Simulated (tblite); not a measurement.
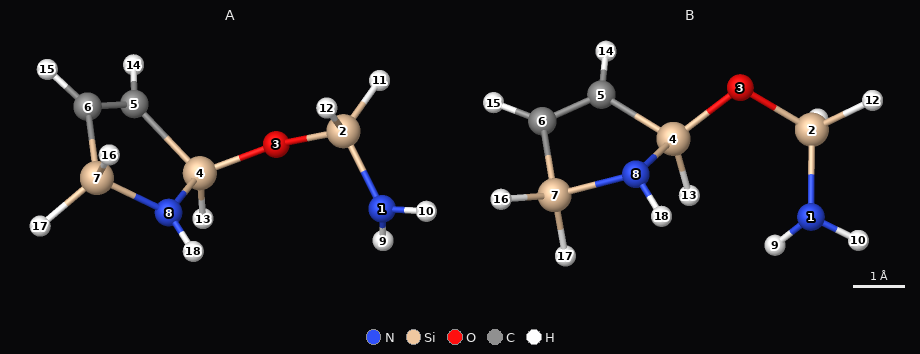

Two geometries of C2H10N2OSi3, drawn at one scale. One is the start of a relaxation, the other its converged end. The picture is a ball-and-stick view, seen at a tilt.

Method: tblite 0.8.0, GFN2-xTB geometry optimisation, gas phase. 

Which of the two is the end point?

Structure A is the relaxed one. The atom that moves furthest after the best rigid fit is H12 (1.95 Å). Largest moves by element: H 1.95 Å, O 1.63 Å, N 1.32 Å, Si 1.25 Å, C 0.44 Å. Among the contacts that change: Si2–Si4 2.750 → 3.135 Å, Si2–O3 1.738 → 1.620 Å, Si7–N8 1.819 → 1.730 Å, O3–Si4 1.695 → 1.619 Å. Bond angles that change, for instance: Si2–O3–Si4 106.5° → 150.7°, Si4–N8–Si7 96.5° → 117.2°, C5–Si4–H13 107.0° → 116.9°. Among other motions, torsion angles change about Si2–O3 by about 115°, O3–Si4 by about 115°, Si4–C5 by about 30°. The energy falls by 135.7 kJ/mol in 173 geometry steps. Cost: 3 s on 1 thread of Arm Neoverse N1 (shared host).
